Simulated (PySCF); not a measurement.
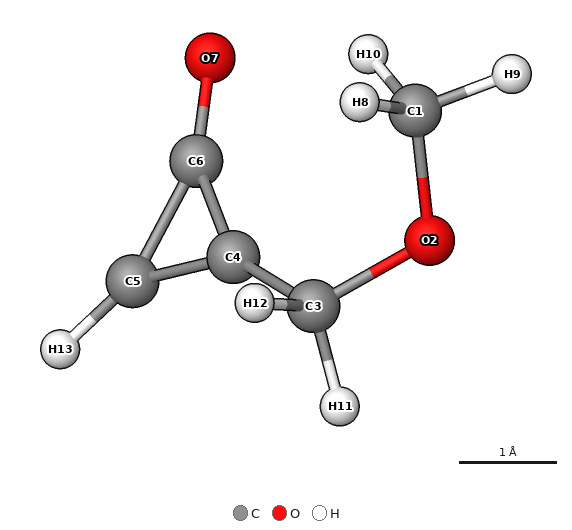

The structure (ball-and-stick view, seen at a tilt; atoms are numbered from 1 in the order of the input). Bond lengths as drawn: C–C 1.36 to 1.48 Å, C–H 1.07 to 1.11 Å and C–O 1.19 to 1.41 Å.

# Two runs on C5H6O2

System: C5H6O2.
Method of run A: GIAO PBE0/IGLO-II NMR shielding, non-relativistic, gas phase (PySCF 2.14.0).

The geometry comes from this level: GFN2-xTB. Text and figures count atoms from 1; the logs count them from 0 in places.

Input, run A:
```
{"job": {"kind": "nmr", "xc": "PBE0", "basis": "IGLO-II", "pop": false}, "charge": 0, "multiplicity": 1}
C     -1.702136     0.167442     0.890079
O     -1.240363    -0.986029     0.220697
C     -0.346814    -0.723759    -0.827114
C      0.928507    -0.107516    -0.410847
C      2.201554     0.186670    -0.770852
C      1.768424     0.598511     0.520471
O      1.934050     1.130648     1.574136
H     -2.198046     0.853866     0.192201
H     -2.421296    -0.181515     1.627643
H     -0.889599     0.696339     1.396671
H     -0.155941    -1.691264    -1.304941
H     -0.810535    -0.054731    -1.577306
H      2.927805     0.111824    -1.548566
```

The first line tells a small driver script what to run in PySCF; the rest is the geometry in Å.

Launched with:
```bash
OMP_NUM_THREADS=1 python <driver script> task.json out
```

Hardware: 1 CPU thread, shared host.

Output (run A):
```
coarse grid: 11328 points
cycle   1  E = -344.0144302008  dE =  1.343e+00  |g| = 9.222e-01  |ddm| = 2.938e+00
cycle   2  E = -343.4508973047  dE =  5.635e-01  |g| = 1.937e+00  |ddm| = 2.895e+00
cycle   3  E = -344.1702546233  dE = -7.194e-01  |g| = 1.941e-01  |ddm| = 2.167e+00
cycle   4  E = -344.1757999032  dE = -5.545e-03  |g| = 1.146e-01  |ddm| = 2.375e-01
cycle   5  E = -344.1779605947  dE = -2.161e-03  |g| = 2.298e-02  |ddm| = 8.597e-02
cycle   6  E = -344.1780639626  dE = -1.034e-04  |g| = 4.626e-03  |ddm| = 2.041e-02
cycle   7  E = -344.1780677553  dE = -3.793e-06  |g| = 1.401e-03  |ddm| = 4.596e-03
final grid: 110688 points
cycle   8  E = -344.1767713343  dE = -4.958e-05  |g| = 1.483e-02  |ddm| = 2.327e-02
cycle   9  E = -344.1766795738  dE =  9.176e-05  |g| = 2.672e-02  |ddm| = 2.839e-02
cycle  10  E = -344.1768088225  dE = -1.292e-04  |g| = 2.873e-03  |ddm| = 2.151e-02
cycle  11  E = -344.1768103361  dE = -1.514e-06  |g| = 5.192e-04  |ddm| = 2.218e-03
cycle  12  E = -344.1768103725  dE = -3.644e-08  |g| = 2.356e-04  |ddm| = 5.431e-04
cycle  13  E = -344.1768103836  dE = -1.109e-08  |g| = 3.596e-05  |ddm| = 1.960e-04
cycle  14  E = -344.1768103839  dE = -2.190e-10  |g| = 1.809e-05  |ddm| = 4.631e-05
converged SCF energy = -344.1768103839

GIAO shielding tensors (ppm)
atom      isotropic    diamagn.    paramagn.     s11        s22        s33       span
  0 C      129.070     244.361    -115.291     96.392    105.269    185.548     89.156
  1 O      320.181     389.048     -68.867    300.595    304.697    355.250     54.656
  2 C      116.085     240.864    -124.779     91.618    100.426    156.210     64.592
  3 C        5.903     253.815    -247.912   -120.030    -47.612    185.352    305.382
  4 C       36.908     265.707    -228.799    -61.167    -21.463    193.354    254.521
  5 C       39.994     249.068    -209.074    -74.401     65.893    128.488    202.889
  6 O       33.933     400.028    -366.095   -199.715   -144.978    446.490    646.205
  7 H       28.992      30.196      -1.204     25.439     27.127     34.411      8.972
  8 H       28.168      29.666      -1.498     24.595     25.958     33.951      9.356
  9 H       27.880      31.310      -3.430     23.891     27.145     32.604      8.713
 10 H       27.036      28.743      -1.708     22.344     26.628     32.135      9.791
 11 H       27.786      29.371      -1.585     23.369     27.819     32.172      8.803
 12 H       23.755      32.400      -8.645     21.622     24.029     25.614      3.992
```

Run B used a changed input.

The two runs side by side:

| quantity | run A | run B |
| --- | --- | --- |
| outcome | converged | converged |
| total energy (hartree) | −344.176810 | −342.172783 |
| HOMO (eV) | −6.93 | −6.66 |
| LUMO (eV) | −1.04 | −0.70 |
| dipole moment (D) | 3.97 | 3.60 |
| shielding of C1 (ppm) | 129.1 | 156.1 |
| shielding of O2 (ppm) | 320.2 | 341.6 |
| shielding of C3 (ppm) | 116.1 | 144.4 |
| shielding of C4 (ppm) | 5.9 | 49.3 |
| shielding of C5 (ppm) | 36.9 | 73.0 |
| shielding of C6 (ppm) | 40.0 | 80.9 |
| shielding of O7 (ppm) | 33.9 | 53.1 |
| SCF iterations | 14 | 14 |
| basis functions | 190 | 75 |
| wall time (shared host) | 19 s | 5 s |

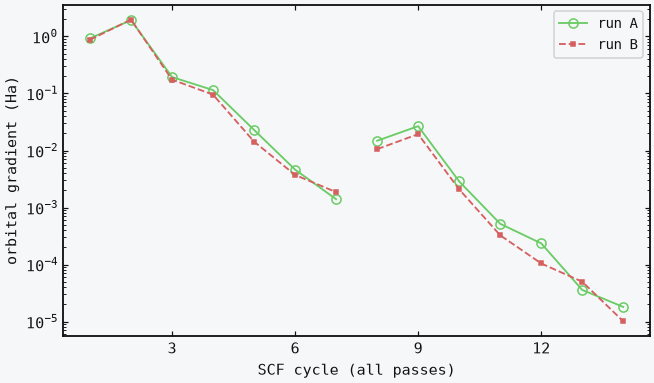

Convergence of the two runs: orbital gradient against the SCF cycle. A break in a curve parts two SCF passes (coarse and final grid). Run A takes 14 cycles in all, and run B takes 14.

Which change of the input explains these differences?

The change (lines with − go, lines with + come):
```diff
-"basis": "IGLO-II"
+"basis": "3-21G"
```

The total energy of run B is 1257.5 kcal/mol higher, which measures the change of basis and not a stability. The HOMO goes from −6.93 to −6.66 eV. The LUMO goes from −1.04 to −0.70 eV. The dipole moment goes from 3.97 to 3.60 D. Of all shieldings, the largest change is that of C4, by +43.4 ppm. The number of SCF iterations is the same. The basis functions go from 190 to 75.

Output (run B):
```
coarse grid: 11328 points
cycle   1  E = -341.9783991595  dE =  1.279e+00  |g| = 8.757e-01  |ddm| = 4.015e+00
cycle   2  E = -341.3624622162  dE =  6.159e-01  |g| = 1.970e+00  |ddm| = 4.485e+00
cycle   3  E = -342.1343034198  dE = -7.718e-01  |g| = 1.749e-01  |ddm| = 3.332e+00
cycle   4  E = -342.1388893901  dE = -4.586e-03  |g| = 9.537e-02  |ddm| = 3.504e-01
cycle   5  E = -342.1404502571  dE = -1.561e-03  |g| = 1.432e-02  |ddm| = 1.020e-01
cycle   6  E = -342.1404994443  dE = -4.919e-05  |g| = 3.735e-03  |ddm| = 2.656e-02
cycle   7  E = -342.1405017219  dE = -2.278e-06  |g| = 1.864e-03  |ddm| = 6.974e-03
final grid: 110688 points
cycle   8  E = -342.1727596089  dE = -1.205e-05  |g| = 1.056e-02  |ddm| = 2.527e-02
cycle   9  E = -342.1727070389  dE =  5.257e-05  |g| = 1.937e-02  |ddm| = 3.961e-02
cycle  10  E = -342.1727821760  dE = -7.514e-05  |g| = 2.085e-03  |ddm| = 2.881e-02
cycle  11  E = -342.1727830177  dE = -8.416e-07  |g| = 3.264e-04  |ddm| = 2.423e-03
cycle  12  E = -342.1727830376  dE = -1.993e-08  |g| = 1.047e-04  |ddm| = 5.840e-04
cycle  13  E = -342.1727830396  dE = -1.994e-09  |g| = 5.007e-05  |ddm| = 1.648e-04
cycle  14  E = -342.1727830402  dE = -5.851e-10  |g| = 1.013e-05  |ddm| = 7.866e-05
converged SCF energy = -342.1727830402

GIAO shielding tensors (ppm)
atom      isotropic    diamagn.    paramagn.     s11        s22        s33       span
  0 C      156.067     247.403     -91.336    127.786    136.461    203.953     76.167
  1 O      341.621     389.480     -47.859    319.875    334.114    370.872     50.997
  2 C      144.353     237.606     -93.253    121.821    133.402    177.837     56.016
  3 C       49.257     242.671    -193.414    -67.639      9.719    205.692    273.331
  4 C       73.000     269.432    -196.432    -16.538     26.922    208.616    225.155
  5 C       80.905     239.175    -158.270    -23.731    107.639    158.806    182.536
  6 O       53.135     404.541    -351.405   -173.391   -114.024    446.821    620.212
  7 H       30.023      29.522       0.501     26.324     28.225     35.520      9.196
  8 H       28.843      29.622      -0.779     24.749     26.681     35.098     10.348
  9 H       28.958      29.579      -0.621     24.506     28.525     33.844      9.338
 10 H       27.571      28.045      -0.473     22.413     27.136     33.164     10.750
 11 H       28.724      27.507       1.217     23.789     28.783     33.601      9.811
 12 H       24.606      32.499      -7.892     22.756     24.552     26.512      3.756
```

Hardware used for the timed runs behind this: one thread of Arm Neoverse V2. The machines were shared with other jobs.
